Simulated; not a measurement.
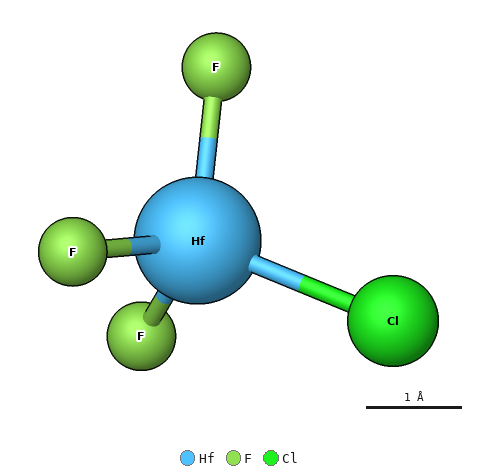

Figure 1. The input geometry (ball-and-stick view, seen at a tilt). Sticks mark near contacts.

**Molecular dynamics of HfClF$_{3}$ (part 1 of 2)**

- system: HfClF$_{3}$
- method: RKS B3LYP-D4/def2-SVP

It belongs to a series of runs on one base structure; here: dynamics from the start.

Input file:
```yaml
crystal:
  periodic: [false, false, false]
  atoms:
    - { symbol: Hf, position_ang: [0.025958, 0.0, -0.008549] }
    - { symbol: F, position_ang: [0.009314, 0.0, 1.897781] }
    - { symbol: Cl, position_ang: [2.248302, 0.0, -0.79406] }
    - { symbol: F, position_ang: [-0.886187, 1.551783, -0.636486] }
    - { symbol: F, position_ang: [-0.886187, -1.551783, -0.636486] }
basis:
  gaussian: { orbitals: def2-SVP }
hamiltonian:
  xc: b3lyp
  dispersion: d4
md:
  timestep: 1.0
  n_steps: 100
  ensemble: nvt_langevin
  temperature: 700.0
  initial_velocities: maxwell_boltzmann
  seed: 406902
  friction: 0.02
```

Command:
```bash
dft run input.yaml --threads 1 --pin off --max-ram 2048MiB --backend cpu --events-out ev --progress --plain --runs-dir out
```

Output:
```
Engine: dft, aarch64-unknown-linux-gnu
Functional definition: B3LYP
  parameter a0 = 0.2
  parameter ax = 0.72
  parameter ac = 0.81
  exchange = (1 - a0 - ax)*slater_x + ax*b88_x + a0*exact_x
  correlation = (1 - ac)*vwn_rpa_c + ac*lyp_c
927 factors; integrals over basis functions are off by at most 4.0e-4 eV
mean field evaluation 1: about -21973.2028 eV, gradient 6.2e1 eV
mean field evaluation 2: about -21936.5112 eV, gradient 1.6e2 eV
mean field evaluation 4: about -21979.6509 eV, gradient 2.9e0 eV
mean field evaluation 8: about -21979.7005 eV, gradient 1.3e-1 eV
mean field evaluation 16: about -21979.7006 eV, gradient 6.8e-5 eV
mean field -21979.70055322 eV, -807.7390969547 hartree, gradient 6.8e-5 eV, S^2 0.000000; 0 other end points of the search recorded, 0 dependent functions left out
the calculation of the forces begins
reference -21979.70085050 eV, -807.7391078796 hartree; 28, 28 occupied and 64, 64 virtual orbitals, 927 factors
md step     0: t =     0.00 fs  T =   560.0 K  F+E_penalty+E_count = -21979.85505369 eV  E_kin = 0.361928 eV  (28 SCF iters)
these checks for a lower state are left out or cut short: starts, cluster_reference, orbital_swaps, neighbouring_geometries, increment
927 factors; integrals over basis functions are off by at most 4.0e-4 eV
mean field -21979.69797924 eV, -807.7390023628 hartree, gradient 8.1e-6 eV, S^2 0.000000; 0 other end points of the search recorded, 0 dependent functions left out
the calculation of the forces begins
reference -21979.69827706 eV, -807.7390133073 hartree; 28, 28 occupied and 64, 64 virtual orbitals, 927 factors
md step     1: t =     1.00 fs  T =   705.8 K  F+E_penalty+E_count = -21979.85203619 eV  E_kin = 0.456160 eV  (31 SCF iters)
[... from here on the SCF iterations and repeated set-up lines of each step are left out, up to the last step ...]
md step     2: t =     2.00 fs  T =   607.3 K  F+E_penalty+E_count = -21979.84352138 eV  E_kin = 0.392495 eV  (31 SCF iters)
md step     3: t =     3.00 fs  T =   624.5 K  F+E_penalty+E_count = -21979.83049087 eV  E_kin = 0.403585 eV  (31 SCF iters)
md step     4: t =     4.00 fs  T =   667.4 K  F+E_penalty+E_count = -21979.81299666 eV  E_kin = 0.431311 eV  (31 SCF iters)
md step     5: t =     5.00 fs  T =   581.2 K  F+E_penalty+E_count = -21979.79117372 eV  E_kin = 0.375652 eV  (32 SCF iters)
md step     6: t =     6.00 fs  T =   579.7 K  F+E_penalty+E_count = -21979.76461461 eV  E_kin = 0.374665 eV  (32 SCF iters)
md step     7: t =     7.00 fs  T =   554.8 K  F+E_penalty+E_count = -21979.73355181 eV  E_kin = 0.358595 eV  (32 SCF iters)
md step     8: t =     8.00 fs  T =   599.8 K  F+E_penalty+E_count = -21979.69836130 eV  E_kin = 0.387622 eV  (32 SCF iters)
md step     9: t =     9.00 fs  T =   557.6 K  F+E_penalty+E_count = -21979.65887500 eV  E_kin = 0.360371 eV  (32 SCF iters)
md step    10: t =    10.00 fs  T =   556.2 K  F+E_penalty+E_count = -21979.61790080 eV  E_kin = 0.359494 eV  (32 SCF iters)
md step    11: t =    11.00 fs  T =   521.2 K  F+E_penalty+E_count = -21979.57936272 eV  E_kin = 0.336844 eV  (32 SCF iters)
md step    12: t =    12.00 fs  T =   551.4 K  F+E_penalty+E_count = -21979.54306974 eV  E_kin = 0.356355 eV  (32 SCF iters)
md step    13: t =    13.00 fs  T =   562.7 K  F+E_penalty+E_count = -21979.50984036 eV  E_kin = 0.363675 eV  (31 SCF iters)
md step    14: t =    14.00 fs  T =   440.8 K  F+E_penalty+E_count = -21979.48133840 eV  E_kin = 0.284873 eV  (32 SCF iters)
md step    15: t =    15.00 fs  T =   371.5 K  F+E_penalty+E_count = -21979.45853999 eV  E_kin = 0.240118 eV  (32 SCF iters)
md step    16: t =    16.00 fs  T =   356.9 K  F+E_penalty+E_count = -21979.44329717 eV  E_kin = 0.230633 eV  (32 SCF iters)
md step    17: t =    17.00 fs  T =   376.9 K  F+E_penalty+E_count = -21979.43684537 eV  E_kin = 0.243601 eV  (29 SCF iters)
md step    18: t =    18.00 fs  T =   405.2 K  F+E_penalty+E_count = -21979.43975077 eV  E_kin = 0.261911 eV  (32 SCF iters)
md step    19: t =    19.00 fs  T =   374.7 K  F+E_penalty+E_count = -21979.45291787 eV  E_kin = 0.242162 eV  (32 SCF iters)
md step    20: t =    20.00 fs  T =   481.3 K  F+E_penalty+E_count = -21979.47935197 eV  E_kin = 0.311076 eV  (32 SCF iters)
md step    21: t =    21.00 fs  T =   594.8 K  F+E_penalty+E_count = -21979.51768242 eV  E_kin = 0.384448 eV  (34 SCF iters)
md step    22: t =    22.00 fs  T =   666.2 K  F+E_penalty+E_count = -21979.56354098 eV  E_kin = 0.430556 eV  (33 SCF iters)
md step    23: t =    23.00 fs  T =   614.5 K  F+E_penalty+E_count = -21979.60770390 eV  E_kin = 0.397179 eV  (33 SCF iters)
md step    24: t =    24.00 fs  T =   692.1 K  F+E_penalty+E_count = -21979.64658516 eV  E_kin = 0.447334 eV  (34 SCF iters)
md step    25: t =    25.00 fs  T =   815.0 K  F+E_penalty+E_count = -21979.68126616 eV  E_kin = 0.526715 eV  (32 SCF iters)
md step    26: t =    26.00 fs  T =   857.6 K  F+E_penalty+E_count = -21979.70749923 eV  E_kin = 0.554276 eV  (32 SCF iters)
md step    27: t =    27.00 fs  T =   904.3 K  F+E_penalty+E_count = -21979.72426287 eV  E_kin = 0.584467 eV  (32 SCF iters)
md step    28: t =    28.00 fs  T =   967.7 K  F+E_penalty+E_count = -21979.73138121 eV  E_kin = 0.625411 eV  (32 SCF iters)
md step    29: t =    29.00 fs  T =   956.1 K  F+E_penalty+E_count = -21979.72586297 eV  E_kin = 0.617917 eV  (31 SCF iters)
md step    30: t =    30.00 fs  T =   937.0 K  F+E_penalty+E_count = -21979.70647224 eV  E_kin = 0.605585 eV  (31 SCF iters)
md step    31: t =    31.00 fs  T =  1007.1 K  F+E_penalty+E_count = -21979.67111572 eV  E_kin = 0.650910 eV  (31 SCF iters)
md step    32: t =    32.00 fs  T =   996.5 K  F+E_penalty+E_count = -21979.61918069 eV  E_kin = 0.644022 eV  (31 SCF iters)
md step    33: t =    33.00 fs  T =   824.9 K  F+E_penalty+E_count = -21979.55580391 eV  E_kin = 0.533144 eV  (31 SCF iters)
md step    34: t =    34.00 fs  T =   659.8 K  F+E_penalty+E_count = -21979.48643081 eV  E_kin = 0.426432 eV  (31 SCF iters)
md step    35: t =    35.00 fs  T =   598.7 K  F+E_penalty+E_count = -21979.41340507 eV  E_kin = 0.386947 eV  (31 SCF iters)
md step    36: t =    36.00 fs  T =   563.7 K  F+E_penalty+E_count = -21979.34339280 eV  E_kin = 0.364300 eV  (29 SCF iters)
md step    37: t =    37.00 fs  T =   501.2 K  F+E_penalty+E_count = -21979.28500438 eV  E_kin = 0.323957 eV  (32 SCF iters)
md step    38: t =    38.00 fs  T =   443.4 K  F+E_penalty+E_count = -21979.24194716 eV  E_kin = 0.286556 eV  (32 SCF iters)
md step    39: t =    39.00 fs  T =   429.8 K  F+E_penalty+E_count = -21979.21498659 eV  E_kin = 0.277786 eV  (32 SCF iters)
md step    40: t =    40.00 fs  T =   460.3 K  F+E_penalty+E_count = -21979.20282348 eV  E_kin = 0.297512 eV  (32 SCF iters)
md step    41: t =    41.00 fs  T =   501.3 K  F+E_penalty+E_count = -21979.20740242 eV  E_kin = 0.323997 eV  (32 SCF iters)
md step    42: t =    42.00 fs  T =   525.8 K  F+E_penalty+E_count = -21979.23157602 eV  E_kin = 0.339853 eV  (31 SCF iters)
md step    43: t =    43.00 fs  T =   626.4 K  F+E_penalty+E_count = -21979.27289198 eV  E_kin = 0.404875 eV  (31 SCF iters)
md step    44: t =    44.00 fs  T =   651.3 K  F+E_penalty+E_count = -21979.32436331 eV  E_kin = 0.420904 eV  (31 SCF iters)
md step    45: t =    45.00 fs  T =   739.7 K  F+E_penalty+E_count = -21979.37874747 eV  E_kin = 0.478082 eV  (30 SCF iters)
md step    46: t =    46.00 fs  T =   784.7 K  F+E_penalty+E_count = -21979.42539956 eV  E_kin = 0.507141 eV  (30 SCF iters)
md step    47: t =    47.00 fs  T =   941.1 K  F+E_penalty+E_count = -21979.46547253 eV  E_kin = 0.608261 eV  (30 SCF iters)
md step    48: t =    48.00 fs  T =  1005.3 K  F+E_penalty+E_count = -21979.49987390 eV  E_kin = 0.649753 eV  (30 SCF iters)
md step    49: t =    49.00 fs  T =   919.5 K  F+E_penalty+E_count = -21979.52473430 eV  E_kin = 0.594263 eV  (30 SCF iters)
md step    50: t =    50.00 fs  T =   844.5 K  F+E_penalty+E_count = -21979.53931414 eV  E_kin = 0.545826 eV  (31 SCF iters)
md step    51: t =    51.00 fs  T =   857.2 K  F+E_penalty+E_count = -21979.54371558 eV  E_kin = 0.554039 eV  (31 SCF iters)
md step    52: t =    52.00 fs  T =   826.7 K  F+E_penalty+E_count = -21979.53963054 eV  E_kin = 0.534292 eV  (31 SCF iters)
md step    53: t =    53.00 fs  T =   738.3 K  F+E_penalty+E_count = -21979.52864497 eV  E_kin = 0.477139 eV  (31 SCF iters)
md step    54: t =    54.00 fs  T =   625.3 K  F+E_penalty+E_count = -21979.51095119 eV  E_kin = 0.404108 eV  (32 SCF iters)
md step    55: t =    55.00 fs  T =   602.8 K  F+E_penalty+E_count = -21979.48697874 eV  E_kin = 0.389608 eV  (29 SCF iters)
md step    56: t =    56.00 fs  T =   518.0 K  F+E_penalty+E_count = -21979.45986450 eV  E_kin = 0.334755 eV  (32 SCF iters)
md step    57: t =    57.00 fs  T =   541.9 K  F+E_penalty+E_count = -21979.43289275 eV  E_kin = 0.350241 eV  (32 SCF iters)
md step    58: t =    58.00 fs  T =   497.6 K  F+E_penalty+E_count = -21979.40682693 eV  E_kin = 0.321591 eV  (32 SCF iters)
md step    59: t =    59.00 fs  T =   343.1 K  F+E_penalty+E_count = -21979.38350833 eV  E_kin = 0.221744 eV  (32 SCF iters)
md step    60: t =    60.00 fs  T =   283.6 K  F+E_penalty+E_count = -21979.36457499 eV  E_kin = 0.183304 eV  (32 SCF iters)
md step    61: t =    61.00 fs  T =   215.6 K  F+E_penalty+E_count = -21979.35168861 eV  E_kin = 0.139310 eV  (33 SCF iters)
md step    62: t =    62.00 fs  T =   237.4 K  F+E_penalty+E_count = -21979.34576882 eV  E_kin = 0.153445 eV  (33 SCF iters)
md step    63: t =    63.00 fs  T =   275.5 K  F+E_penalty+E_count = -21979.34509021 eV  E_kin = 0.178063 eV  (33 SCF iters)
md step    64: t =    64.00 fs  T =   312.0 K  F+E_penalty+E_count = -21979.35018563 eV  E_kin = 0.201654 eV  (33 SCF iters)
md step    65: t =    65.00 fs  T =   377.2 K  F+E_penalty+E_count = -21979.36338228 eV  E_kin = 0.243809 eV  (32 SCF iters)
md step    66: t =    66.00 fs  T =   467.5 K  F+E_penalty+E_count = -21979.38168082 eV  E_kin = 0.302139 eV  (32 SCF iters)
md step    67: t =    67.00 fs  T =   522.6 K  F+E_penalty+E_count = -21979.40341976 eV  E_kin = 0.337761 eV  (32 SCF iters)
md step    68: t =    68.00 fs  T =   540.8 K  F+E_penalty+E_count = -21979.42934461 eV  E_kin = 0.349530 eV  (32 SCF iters)
md step    69: t =    69.00 fs  T =   671.7 K  F+E_penalty+E_count = -21979.45768200 eV  E_kin = 0.434121 eV  (32 SCF iters)
md step    70: t =    70.00 fs  T =   820.3 K  F+E_penalty+E_count = -21979.48632634 eV  E_kin = 0.530152 eV  (32 SCF iters)
md step    71: t =    71.00 fs  T =   800.5 K  F+E_penalty+E_count = -21979.51492874 eV  E_kin = 0.517362 eV  (31 SCF iters)
md step    72: t =    72.00 fs  T =   766.2 K  F+E_penalty+E_count = -21979.54101330 eV  E_kin = 0.495165 eV  (32 SCF iters)
md step    73: t =    73.00 fs  T =   768.3 K  F+E_penalty+E_count = -21979.56176976 eV  E_kin = 0.496552 eV  (32 SCF iters)
md step    74: t =    74.00 fs  T =   937.8 K  F+E_penalty+E_count = -21979.57842433 eV  E_kin = 0.606101 eV  (29 SCF iters)
md step    75: t =    75.00 fs  T =   901.7 K  F+E_penalty+E_count = -21979.58969611 eV  E_kin = 0.582757 eV  (32 SCF iters)
md step    76: t =    76.00 fs  T =   874.1 K  F+E_penalty+E_count = -21979.59525532 eV  E_kin = 0.564926 eV  (31 SCF iters)
md step    77: t =    77.00 fs  T =   904.2 K  F+E_penalty+E_count = -21979.59476010 eV  E_kin = 0.584371 eV  (31 SCF iters)
md step    78: t =    78.00 fs  T =  1018.0 K  F+E_penalty+E_count = -21979.58771569 eV  E_kin = 0.657928 eV  (31 SCF iters)
md step    79: t =    79.00 fs  T =   982.4 K  F+E_penalty+E_count = -21979.57607176 eV  E_kin = 0.634902 eV  (31 SCF iters)
md step    80: t =    80.00 fs  T =  1030.4 K  F+E_penalty+E_count = -21979.56074654 eV  E_kin = 0.665940 eV  (31 SCF iters)
md step    81: t =    81.00 fs  T =   839.4 K  F+E_penalty+E_count = -21979.54184723 eV  E_kin = 0.542526 eV  (31 SCF iters)
md step    82: t =    82.00 fs  T =   796.3 K  F+E_penalty+E_count = -21979.51994390 eV  E_kin = 0.514619 eV  (31 SCF iters)
md step    83: t =    83.00 fs  T =   718.7 K  F+E_penalty+E_count = -21979.49876579 eV  E_kin = 0.464526 eV  (32 SCF iters)
md step    84: t =    84.00 fs  T =   804.7 K  F+E_penalty+E_count = -21979.47897519 eV  E_kin = 0.520080 eV  (31 SCF iters)
md step    85: t =    85.00 fs  T =   801.0 K  F+E_penalty+E_count = -21979.45579779 eV  E_kin = 0.517708 eV  (31 SCF iters)
md step    86: t =    86.00 fs  T =   648.9 K  F+E_penalty+E_count = -21979.42927200 eV  E_kin = 0.419361 eV  (31 SCF iters)
md step    87: t =    87.00 fs  T =   625.2 K  F+E_penalty+E_count = -21979.39768843 eV  E_kin = 0.404083 eV  (31 SCF iters)
md step    88: t =    88.00 fs  T =   586.2 K  F+E_penalty+E_count = -21979.36280446 eV  E_kin = 0.378829 eV  (31 SCF iters)
md step    89: t =    89.00 fs  T =   632.3 K  F+E_penalty+E_count = -21979.33378584 eV  E_kin = 0.408673 eV  (31 SCF iters)
md step    90: t =    90.00 fs  T =   560.1 K  F+E_penalty+E_count = -21979.31206275 eV  E_kin = 0.361976 eV  (31 SCF iters)
md step    91: t =    91.00 fs  T =   472.8 K  F+E_penalty+E_count = -21979.29673967 eV  E_kin = 0.305562 eV  (32 SCF iters)
md step    92: t =    92.00 fs  T =   503.9 K  F+E_penalty+E_count = -21979.29174683 eV  E_kin = 0.325643 eV  (32 SCF iters)
md step    93: t =    93.00 fs  T =   538.4 K  F+E_penalty+E_count = -21979.29316352 eV  E_kin = 0.347964 eV  (29 SCF iters)
md step    94: t =    94.00 fs  T =   514.7 K  F+E_penalty+E_count = -21979.30293548 eV  E_kin = 0.332664 eV  (32 SCF iters)
md step    95: t =    95.00 fs  T =   513.0 K  F+E_penalty+E_count = -21979.32543701 eV  E_kin = 0.331543 eV  (31 SCF iters)
md step    96: t =    96.00 fs  T =   623.6 K  F+E_penalty+E_count = -21979.35668675 eV  E_kin = 0.403011 eV  (31 SCF iters)
md step    97: t =    97.00 fs  T =   525.4 K  F+E_penalty+E_count = -21979.39197491 eV  E_kin = 0.339581 eV  (31 SCF iters)
md step    98: t =    98.00 fs  T =   530.4 K  F+E_penalty+E_count = -21979.42684213 eV  E_kin = 0.342773 eV  (31 SCF iters)
```

Time and hardware: the B3LYP-D4/def2-SVP dynamics run behind this (5 atoms in its input) took 8.6 min of wall time on one thread of Arm Neoverse V2, with a peak memory of 0.19 GiB. The host was shared with other jobs. The program was a development build.
